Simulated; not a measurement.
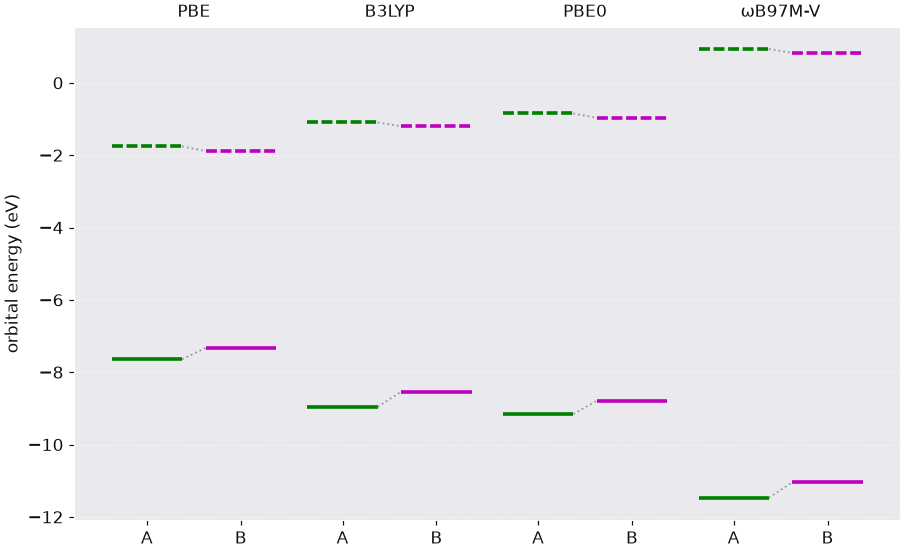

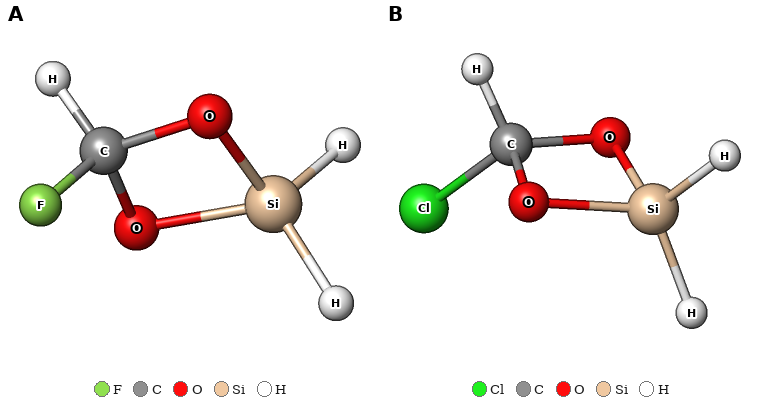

One change: A, CH₃FO₂Si (SMILES FC1O[SiH2]O1), becomes B, CH₃ClO₂Si (SMILES ClC1O[SiH2]O1). F on C is replaced by Cl. HOMO (solid) and LUMO (dashed) computed in def2-TZVPP at PBE0-D4/def2-TZVP geometries, both minima by their frequencies, gas phase. Empty levels above zero depend strongly on the basis.

**What does the change do to HOMO and LUMO?**

PBE: the HOMO rises by 0.31 eV, the LUMO falls by 0.13 eV, and the separation goes from 5.89 to 5.44 eV. B3LYP: the HOMO rises by 0.42 eV, the LUMO falls by 0.11 eV, and the separation goes from 7.86 to 7.34 eV. PBE0: the HOMO rises by 0.37 eV, the LUMO falls by 0.12 eV, and the separation goes from 8.31 to 7.82 eV. ωB97M-V: the HOMO rises by 0.43 eV, the LUMO falls by 0.11 eV, and the separation goes from 12.41 to 11.87 eV.

**Do the functionals agree on the effect?**

They agree on the direction for both levels; the HOMO shift lies between 0.31 and 0.43 eV and the LUMO shift between −0.13 and −0.11 eV, while the separations themselves differ by up to 6.5 eV between functionals.
